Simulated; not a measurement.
## Molecular dynamics of WHBrCl$_{4}$F$_{2}$ (part 1 of 3)

- system: WHBrCl$_{4}$F$_{2}$
- method: RKS PBE/def2-SVP

It belongs to a series of runs on one base structure; here: dynamics from the highest image of the converged band.

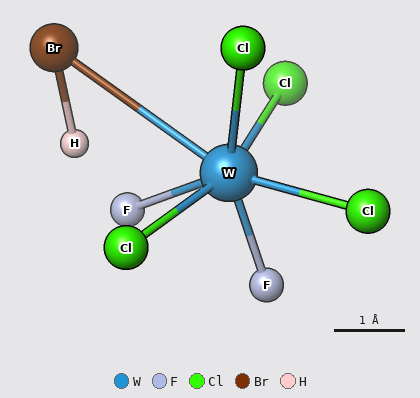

Figure 1. The starting structure (ball-and-stick view, seen at a tilt). Sticks mark near contacts.

## Key numbers

| quantity | value |
| --- | --- |
| outcome | finished |
| mean temperature over the second half | 186 K |
| trajectory | 193 steps, 96.5 fs |
| ensemble | nve |
| temperature in the input | 300.0 K |
| time step | 0.5 fs |
| potential energy (last step) | −127355.6938 eV |
| mean-field energy (last step) | −127355.6938 eV |
| largest force (length of the vector) (last step) | 1.942 eV/Å |
| hardware | 4 threads of Intel Xeon @ 2.50GHz (Skylake/Cascade Lake), 12 GiB of memory available, shared host |
| wall time | 14 min (CPU time 52 min) |
| peak memory | 0.4 GiB |

## Notes

So short a trajectory is not equilibrated.

## The input
```yaml
crystal:
  periodic: [false, false, false]
  atoms:
    - { symbol: W, position_ang: [0.169846, 0.155596, -0.142713] }
    - { symbol: F, position_ang: [0.529073, -0.348242, 1.884633] }
    - { symbol: Cl, position_ang: [2.447197, -0.048919, -0.270442] }
    - { symbol: Cl, position_ang: [0.225821, 2.162056, -1.325249] }
    - { symbol: Cl, position_ang: [-1.914731, 0.645673, 0.66999] }
    - { symbol: F, position_ang: [-0.092406, -1.699315, 0.069491] }
    - { symbol: Cl, position_ang: [-0.388083, -0.582532, -2.276393] }
    - { symbol: Br, position_ang: [0.97063, 2.344202, 1.918386] }
    - { symbol: H, position_ang: [0.799753, 0.77318, 2.292395] }
basis:
  gaussian: { orbitals: def2-SVP }
hamiltonian:
  xc: pbe
md:
  timestep: 0.5
  n_steps: 193
  ensemble: nve
  temperature: 300.0
  initial_velocities: maxwell_boltzmann
  seed: 2698
```

Command:
```bash
dft run input.yaml --threads 4 --pin off --max-ram 5120MiB --backend cpu --events-out ev --progress --plain --runs-dir out
```

## What the program printed
```
Engine: dft, x86_64-unknown-linux-gnu
Functional definition: PBE
  parameter kappa = 0.804
  parameter beta = 0.06672455060314922
  exchange = pbe_x(kappa = kappa, mu = beta*pi^2/3)
  correlation = pbe_c(beta = beta)
1786 factors; their error is unknown
mean field evaluation 1: about -127348.1520 eV, gradient 6.1e1 eV
mean field evaluation 2: about -127054.7541 eV, gradient 3.5e2 eV
mean field evaluation 4: about -127353.3259 eV, gradient 3.4e1 eV
mean field evaluation 8: about -127355.9447 eV, gradient 1.8e0 eV
mean field evaluation 16: about -127355.8085 eV, gradient 3.8e-2 eV
mean field evaluation 32: about -127350.1940 eV, gradient 1.4e1 eV
mean field -127355.80849173 eV, -4680.2396372037 hartree, gradient 4.7e-5 eV, S^2 0.000000; 2 other end points of the search recorded, 0 dependent functions left out
the calculation of the forces begins
reference -127355.80856235 eV, -4680.2396397987 hartree; 68, 68 occupied and 101, 101 virtual orbitals, 1786 factors
md step     0: t =     0.00 fs  T =   300.0 K  F+E_penalty+E_count = -127355.80849173 eV  E_kin = 0.271446 eV  conserved = -127355.53704573 eV  (69 SCF iters)
these checks for a lower state are left out or cut short: starts, cluster_reference, orbital_swaps, neighbouring_geometries, increment
1786 factors; their error is unknown
mean field -127355.80697114 eV, -4680.2395813230 hartree, gradient 1.3e-5 eV, S^2 0.000000; 0 other end points of the search recorded, 0 dependent functions left out
the calculation of the forces begins
reference -127355.80704174 eV, -4680.2395839175 hartree; 68, 68 occupied and 101, 101 virtual orbitals, 1786 factors
md step     1: t =     0.50 fs  T =   298.3 K  F+E_penalty+E_count = -127355.80697114 eV  E_kin = 0.269926 eV  conserved = -127355.53704538 eV  (36 SCF iters)
[... from here on the SCF iterations and repeated set-up lines of each step are left out, up to the last step ...]
md step     2: t =     1.00 fs  T =   293.7 K  F+E_penalty+E_count = -127355.80278077 eV  E_kin = 0.265744 eV  conserved = -127355.53703666 eV  (36 SCF iters)
md step     3: t =     1.50 fs  T =   286.3 K  F+E_penalty+E_count = -127355.79607372 eV  E_kin = 0.259054 eV  conserved = -127355.53701994 eV  (36 SCF iters)
md step     4: t =     2.00 fs  T =   276.4 K  F+E_penalty+E_count = -127355.78712919 eV  E_kin = 0.250133 eV  conserved = -127355.53699591 eV  (36 SCF iters)
md step     5: t =     2.50 fs  T =   264.6 K  F+E_penalty+E_count = -127355.77633968 eV  E_kin = 0.239374 eV  conserved = -127355.53696600 eV  (36 SCF iters)
md step     6: t =     3.00 fs  T =   251.2 K  F+E_penalty+E_count = -127355.76418998 eV  E_kin = 0.227258 eV  conserved = -127355.53693178 eV  (36 SCF iters)
md step     7: t =     3.50 fs  T =   236.9 K  F+E_penalty+E_count = -127355.75123054 eV  E_kin = 0.214335 eV  conserved = -127355.53689505 eV  (36 SCF iters)
md step     8: t =     4.00 fs  T =   222.4 K  F+E_penalty+E_count = -127355.73804704 eV  E_kin = 0.201189 eV  conserved = -127355.53685851 eV  (36 SCF iters)
md step     9: t =     4.50 fs  T =   208.2 K  F+E_penalty+E_count = -127355.72522526 eV  E_kin = 0.188401 eV  conserved = -127355.53682390 eV  (36 SCF iters)
md step    10: t =     5.00 fs  T =   195.1 K  F+E_penalty+E_count = -127355.71331891 eV  E_kin = 0.176526 eV  conserved = -127355.53679323 eV  (36 SCF iters)
md step    11: t =     5.50 fs  T =   183.5 K  F+E_penalty+E_count = -127355.70281823 eV  E_kin = 0.166050 eV  conserved = -127355.53676847 eV  (35 SCF iters)
md step    12: t =     6.00 fs  T =   173.9 K  F+E_penalty+E_count = -127355.69412173 eV  E_kin = 0.157371 eV  conserved = -127355.53675055 eV  (36 SCF iters)
md step    13: t =     6.50 fs  T =   166.6 K  F+E_penalty+E_count = -127355.68751565 eV  E_kin = 0.150775 eV  conserved = -127355.53674058 eV  (36 SCF iters)
md step    14: t =     7.00 fs  T =   161.8 K  F+E_penalty+E_count = -127355.68315751 eV  E_kin = 0.146418 eV  conserved = -127355.53673911 eV  (36 SCF iters)
md step    15: t =     7.50 fs  T =   159.5 K  F+E_penalty+E_count = -127355.68106820 eV  E_kin = 0.144322 eV  conserved = -127355.53674650 eV  (36 SCF iters)
md step    16: t =     8.00 fs  T =   159.6 K  F+E_penalty+E_count = -127355.68113019 eV  E_kin = 0.144368 eV  conserved = -127355.53676218 eV  (36 SCF iters)
md step    17: t =     8.50 fs  T =   161.7 K  F+E_penalty+E_count = -127355.68309470 eV  E_kin = 0.146310 eV  conserved = -127355.53678495 eV  (36 SCF iters)
md step    18: t =     9.00 fs  T =   165.5 K  F+E_penalty+E_count = -127355.68659674 eV  E_kin = 0.149783 eV  conserved = -127355.53681347 eV  (35 SCF iters)
md step    19: t =     9.50 fs  T =   170.6 K  F+E_penalty+E_count = -127355.69117735 eV  E_kin = 0.154331 eV  conserved = -127355.53684661 eV  (35 SCF iters)
md step    20: t =    10.00 fs  T =   176.2 K  F+E_penalty+E_count = -127355.69631059 eV  E_kin = 0.159429 eV  conserved = -127355.53688188 eV  (35 SCF iters)
md step    21: t =    10.50 fs  T =   181.8 K  F+E_penalty+E_count = -127355.70143848 eV  E_kin = 0.164522 eV  conserved = -127355.53691671 eV  (35 SCF iters)
md step    22: t =    11.00 fs  T =   186.8 K  F+E_penalty+E_count = -127355.70600870 eV  E_kin = 0.169059 eV  conserved = -127355.53694944 eV  (35 SCF iters)
md step    23: t =    11.50 fs  T =   190.7 K  F+E_penalty+E_count = -127355.70950934 eV  E_kin = 0.172533 eV  conserved = -127355.53697666 eV  (35 SCF iters)
md step    24: t =    12.00 fs  T =   192.9 K  F+E_penalty+E_count = -127355.71150740 eV  E_kin = 0.174510 eV  conserved = -127355.53699699 eV  (35 SCF iters)
md step    25: t =    12.50 fs  T =   193.0 K  F+E_penalty+E_count = -127355.71167526 eV  E_kin = 0.174667 eV  conserved = -127355.53700827 eV  (36 SCF iters)
md step    26: t =    13.00 fs  T =   191.0 K  F+E_penalty+E_count = -127355.70981574 eV  E_kin = 0.172804 eV  conserved = -127355.53701142 eV  (36 SCF iters)
md step    27: t =    13.50 fs  T =   186.6 K  F+E_penalty+E_count = -127355.70586846 eV  E_kin = 0.168863 eV  conserved = -127355.53700566 eV  (36 SCF iters)
md step    28: t =    14.00 fs  T =   180.1 K  F+E_penalty+E_count = -127355.69991313 eV  E_kin = 0.162922 eV  conserved = -127355.53699160 eV  (36 SCF iters)
md step    29: t =    14.50 fs  T =   171.5 K  F+E_penalty+E_count = -127355.69215882 eV  E_kin = 0.155189 eV  conserved = -127355.53697012 eV  (36 SCF iters)
md step    30: t =    15.00 fs  T =   161.3 K  F+E_penalty+E_count = -127355.68292684 eV  E_kin = 0.145983 eV  conserved = -127355.53694350 eV  (36 SCF iters)
md step    31: t =    15.50 fs  T =   150.0 K  F+E_penalty+E_count = -127355.67262405 eV  E_kin = 0.135711 eV  conserved = -127355.53691333 eV  (36 SCF iters)
md step    32: t =    16.00 fs  T =   138.0 K  F+E_penalty+E_count = -127355.66171564 eV  E_kin = 0.124834 eV  conserved = -127355.53688147 eV  (36 SCF iters)
md step    33: t =    16.50 fs  T =   125.8 K  F+E_penalty+E_count = -127355.65069577 eV  E_kin = 0.113846 eV  conserved = -127355.53684979 eV  (36 SCF iters)
md step    34: t =    17.00 fs  T =   114.1 K  F+E_penalty+E_count = -127355.64005872 eV  E_kin = 0.103240 eV  conserved = -127355.53681900 eV  (36 SCF iters)
md step    35: t =    17.50 fs  T =   103.3 K  F+E_penalty+E_count = -127355.63027734 eV  E_kin = 0.093486 eV  conserved = -127355.53679183 eV  (36 SCF iters)
md step    36: t =    18.00 fs  T =    94.0 K  F+E_penalty+E_count = -127355.62177798 eV  E_kin = 0.085009 eV  conserved = -127355.53676862 eV  (36 SCF iters)
md step    37: t =    18.50 fs  T =    86.4 K  F+E_penalty+E_count = -127355.61492658 eV  E_kin = 0.078176 eV  conserved = -127355.53675010 eV  (90 SCF iters)
md step    38: t =    19.00 fs  T =    81.0 K  F+E_penalty+E_count = -127355.61001560 eV  E_kin = 0.073279 eV  conserved = -127355.53673687 eV  (35 SCF iters)
md step    39: t =    19.50 fs  T =    77.9 K  F+E_penalty+E_count = -127355.60725479 eV  E_kin = 0.070526 eV  conserved = -127355.53672924 eV  (34 SCF iters)
md step    40: t =    20.00 fs  T =    77.4 K  F+E_penalty+E_count = -127355.60676531 eV  E_kin = 0.070038 eV  conserved = -127355.53672757 eV  (35 SCF iters)
md step    41: t =    20.50 fs  T =    79.4 K  F+E_penalty+E_count = -127355.60857563 eV  E_kin = 0.071844 eV  conserved = -127355.53673161 eV  (35 SCF iters)
md step    42: t =    21.00 fs  T =    83.9 K  F+E_penalty+E_count = -127355.61262130 eV  E_kin = 0.075880 eV  conserved = -127355.53674153 eV  (35 SCF iters)
md step    43: t =    21.50 fs  T =    90.6 K  F+E_penalty+E_count = -127355.61874503 eV  E_kin = 0.081988 eV  conserved = -127355.53675712 eV  (35 SCF iters)
md step    44: t =    22.00 fs  T =    99.4 K  F+E_penalty+E_count = -127355.62670022 eV  E_kin = 0.089922 eV  conserved = -127355.53677805 eV  (34 SCF iters)
md step    45: t =    22.50 fs  T =   109.8 K  F+E_penalty+E_count = -127355.63615680 eV  E_kin = 0.099353 eV  conserved = -127355.53680387 eV  (35 SCF iters)
md step    46: t =    23.00 fs  T =   121.4 K  F+E_penalty+E_count = -127355.64670992 eV  E_kin = 0.109876 eV  conserved = -127355.53683372 eV  (35 SCF iters)
md step    47: t =    23.50 fs  T =   133.8 K  F+E_penalty+E_count = -127355.65789281 eV  E_kin = 0.121026 eV  conserved = -127355.53686642 eV  (35 SCF iters)
md step    48: t =    24.00 fs  T =   146.2 K  F+E_penalty+E_count = -127355.66919427 eV  E_kin = 0.132293 eV  conserved = -127355.53690093 eV  (35 SCF iters)
md step    49: t =    24.50 fs  T =   158.2 K  F+E_penalty+E_count = -127355.68007935 eV  E_kin = 0.143144 eV  conserved = -127355.53693544 eV  (35 SCF iters)
md step    50: t =    25.00 fs  T =   169.1 K  F+E_penalty+E_count = -127355.69001658 eV  E_kin = 0.153048 eV  conserved = -127355.53696831 eV  (35 SCF iters)
md step    51: t =    25.50 fs  T =   178.5 K  F+E_penalty+E_count = -127355.69850663 eV  E_kin = 0.161510 eV  conserved = -127355.53699696 eV  (35 SCF iters)
md step    52: t =    26.00 fs  T =   185.8 K  F+E_penalty+E_count = -127355.70511584 eV  E_kin = 0.168096 eV  conserved = -127355.53701964 eV  (35 SCF iters)
md step    53: t =    26.50 fs  T =   190.6 K  F+E_penalty+E_count = -127355.70950652 eV  E_kin = 0.172472 eV  conserved = -127355.53703461 eV  (35 SCF iters)
md step    54: t =    27.00 fs  T =   192.8 K  F+E_penalty+E_count = -127355.71146464 eV  E_kin = 0.174424 eV  conserved = -127355.53704014 eV  (35 SCF iters)
md step    55: t =    27.50 fs  T =   192.2 K  F+E_penalty+E_count = -127355.71092205 eV  E_kin = 0.173887 eV  conserved = -127355.53703548 eV  (35 SCF iters)
md step    56: t =    28.00 fs  T =   188.9 K  F+E_penalty+E_count = -127355.70796864 eV  E_kin = 0.170948 eV  conserved = -127355.53702070 eV  (35 SCF iters)
md step    57: t =    28.50 fs  T =   183.3 K  F+E_penalty+E_count = -127355.70285330 eV  E_kin = 0.165857 eV  conserved = -127355.53699629 eV  (35 SCF iters)
md step    58: t =    29.00 fs  T =   175.7 K  F+E_penalty+E_count = -127355.69597394 eV  E_kin = 0.159010 eV  conserved = -127355.53696378 eV  (35 SCF iters)
md step    59: t =    29.50 fs  T =   166.8 K  F+E_penalty+E_count = -127355.68785476 eV  E_kin = 0.150929 eV  conserved = -127355.53692535 eV  (35 SCF iters)
md step    60: t =    30.00 fs  T =   157.2 K  F+E_penalty+E_count = -127355.67911316 eV  E_kin = 0.142230 eV  conserved = -127355.53688314 eV  (35 SCF iters)
md step    61: t =    30.50 fs  T =   147.6 K  F+E_penalty+E_count = -127355.67042091 eV  E_kin = 0.133581 eV  conserved = -127355.53684024 eV  (35 SCF iters)
md step    62: t =    31.00 fs  T =   138.9 K  F+E_penalty+E_count = -127355.66245897 eV  E_kin = 0.125659 eV  conserved = -127355.53679950 eV  (35 SCF iters)
md step    63: t =    31.50 fs  T =   131.6 K  F+E_penalty+E_count = -127355.65587234 eV  E_kin = 0.119109 eV  conserved = -127355.53676378 eV  (35 SCF iters)
md step    64: t =    32.00 fs  T =   126.5 K  F+E_penalty+E_count = -127355.65122548 eV  E_kin = 0.114490 eV  conserved = -127355.53673575 eV  (35 SCF iters)
md step    65: t =    32.50 fs  T =   124.0 K  F+E_penalty+E_count = -127355.64896025 eV  E_kin = 0.112242 eV  conserved = -127355.53671790 eV  (35 SCF iters)
md step    66: t =    33.00 fs  T =   124.5 K  F+E_penalty+E_count = -127355.64935694 eV  E_kin = 0.112645 eV  conserved = -127355.53671181 eV  (34 SCF iters)
md step    67: t =    33.50 fs  T =   128.0 K  F+E_penalty+E_count = -127355.65250261 eV  E_kin = 0.115782 eV  conserved = -127355.53672082 eV  (35 SCF iters)
md step    68: t =    34.00 fs  T =   134.3 K  F+E_penalty+E_count = -127355.65825850 eV  E_kin = 0.121513 eV  conserved = -127355.53674574 eV  (35 SCF iters)
md step    69: t =    34.50 fs  T =   143.1 K  F+E_penalty+E_count = -127355.66624253 eV  E_kin = 0.129455 eV  conserved = -127355.53678736 eV  (34 SCF iters)
md step    70: t =    35.00 fs  T =   153.6 K  F+E_penalty+E_count = -127355.67582148 eV  E_kin = 0.138976 eV  conserved = -127355.53684503 eV  (34 SCF iters)
md step    71: t =    35.50 fs  T =   164.9 K  F+E_penalty+E_count = -127355.68612679 eV  E_kin = 0.149211 eV  conserved = -127355.53691597 eV  (34 SCF iters)
md step    72: t =    36.00 fs  T =   175.9 K  F+E_penalty+E_count = -127355.69610647 eV  E_kin = 0.159113 eV  conserved = -127355.53699370 eV  (34 SCF iters)
md step    73: t =    36.50 fs  T =   185.2 K  F+E_penalty+E_count = -127355.70463067 eV  E_kin = 0.167564 eV  conserved = -127355.53706691 eV  (34 SCF iters)
md step    74: t =    37.00 fs  T =   191.8 K  F+E_penalty+E_count = -127355.71066566 eV  E_kin = 0.173545 eV  conserved = -127355.53712036 eV  (34 SCF iters)
md step    75: t =    37.50 fs  T =   194.9 K  F+E_penalty+E_count = -127355.71351010 eV  E_kin = 0.176374 eV  conserved = -127355.53713586 eV  (34 SCF iters)
md step    76: t =    38.00 fs  T =   194.5 K  F+E_penalty+E_count = -127355.71305831 eV  E_kin = 0.175959 eV  conserved = -127355.53709911 eV  (35 SCF iters)
md step    77: t =    38.50 fs  T =   191.2 K  F+E_penalty+E_count = -127355.70999505 eV  E_kin = 0.172986 eV  conserved = -127355.53700919 eV  (35 SCF iters)
md step    78: t =    39.00 fs  T =   186.7 K  F+E_penalty+E_count = -127355.70578912 eV  E_kin = 0.168904 eV  conserved = -127355.53688539 eV  (36 SCF iters)
md step    79: t =    39.50 fs  T =   183.0 K  F+E_penalty+E_count = -127355.70238395 eV  E_kin = 0.165617 eV  conserved = -127355.53676674 eV  (36 SCF iters)
md step    80: t =    40.00 fs  T =   182.3 K  F+E_penalty+E_count = -127355.70161018 eV  E_kin = 0.164913 eV  conserved = -127355.53669702 eV  (36 SCF iters)
md step    81: t =    40.50 fs  T =   185.5 K  F+E_penalty+E_count = -127355.70453757 eV  E_kin = 0.167835 eV  conserved = -127355.53670268 eV  (35 SCF iters)
md step    82: t =    41.00 fs  T =   192.6 K  F+E_penalty+E_count = -127355.71108366 eV  E_kin = 0.174305 eV  conserved = -127355.53677900 eV  (35 SCF iters)
md step    83: t =    41.50 fs  T =   202.5 K  F+E_penalty+E_count = -127355.72008321 eV  E_kin = 0.183190 eV  conserved = -127355.53689291 eV  (36 SCF iters)
md step    84: t =    42.00 fs  T =   213.0 K  F+E_penalty+E_count = -127355.72976366 eV  E_kin = 0.192761 eV  conserved = -127355.53700308 eV  (35 SCF iters)
md step    85: t =    42.50 fs  T =   222.4 K  F+E_penalty+E_count = -127355.73835198 eV  E_kin = 0.201272 eV  conserved = -127355.53708006 eV  (35 SCF iters)
md step    86: t =    43.00 fs  T =   229.2 K  F+E_penalty+E_count = -127355.74453107 eV  E_kin = 0.207417 eV  conserved = -127355.53711361 eV  (35 SCF iters)
md step    87: t =    43.50 fs  T =   232.7 K  F+E_penalty+E_count = -127355.74762223 eV  E_kin = 0.210513 eV  conserved = -127355.53710908 eV  (35 SCF iters)
md step    88: t =    44.00 fs  T =   232.6 K  F+E_penalty+E_count = -127355.74753095 eV  E_kin = 0.210453 eV  conserved = -127355.53707812 eV  (35 SCF iters)
md step    89: t =    44.50 fs  T =   229.4 K  F+E_penalty+E_count = -127355.74457683 eV  E_kin = 0.207542 eV  conserved = -127355.53703462 eV  (87 SCF iters)
md step    90: t =    45.00 fs  T =   223.6 K  F+E_penalty+E_count = -127355.73930216 eV  E_kin = 0.202314 eV  conserved = -127355.53698837 eV  (35 SCF iters)
md step    91: t =    45.50 fs  T =   215.9 K  F+E_penalty+E_count = -127355.73232417 eV  E_kin = 0.195379 eV  conserved = -127355.53694505 eV  (35 SCF iters)
md step    92: t =    46.00 fs  T =   207.0 K  F+E_penalty+E_count = -127355.72424233 eV  E_kin = 0.187335 eV  conserved = -127355.53690749 eV  (35 SCF iters)
md step    93: t =    46.50 fs  T =   197.5 K  F+E_penalty+E_count = -127355.71559082 eV  E_kin = 0.178715 eV  conserved = -127355.53687605 eV  (35 SCF iters)
md step    94: t =    47.00 fs  T =   187.9 K  F+E_penalty+E_count = -127355.70682440 eV  E_kin = 0.169973 eV  conserved = -127355.53685146 eV  (34 SCF iters)
md step    95: t =    47.50 fs  T =   178.5 K  F+E_penalty+E_count = -127355.69831542 eV  E_kin = 0.161484 eV  conserved = -127355.53683126 eV  (34 SCF iters)
md step    96: t =    48.00 fs  T =   169.7 K  F+E_penalty+E_count = -127355.69036685 eV  E_kin = 0.153551 eV  conserved = -127355.53681556 eV  (35 SCF iters)
md step    97: t =    48.50 fs  T =   161.8 K  F+E_penalty+E_count = -127355.68321774 eV  E_kin = 0.146414 eV  conserved = -127355.53680376 eV  (36 SCF iters)
md step    98: t =    49.00 fs  T =   155.0 K  F+E_penalty+E_count = -127355.67705209 eV  E_kin = 0.140257 eV  conserved = -127355.53679497 eV  (36 SCF iters)
md step    99: t =    49.50 fs  T =   149.4 K  F+E_penalty+E_count = -127355.67200671 eV  E_kin = 0.135218 eV  conserved = -127355.53678890 eV  (36 SCF iters)
md step   100: t =    50.00 fs  T =   145.2 K  F+E_penalty+E_count = -127355.66817678 eV  E_kin = 0.131392 eV  conserved = -127355.53678510 eV  (36 SCF iters)
md step   101: t =    50.50 fs  T =   142.4 K  F+E_penalty+E_count = -127355.66562233 eV  E_kin = 0.128839 eV  conserved = -127355.53678310 eV  (36 SCF iters)
md step   102: t =    51.00 fs  T =   141.0 K  F+E_penalty+E_count = -127355.66437531 eV  E_kin = 0.127593 eV  conserved = -127355.53678248 eV  (36 SCF iters)
```
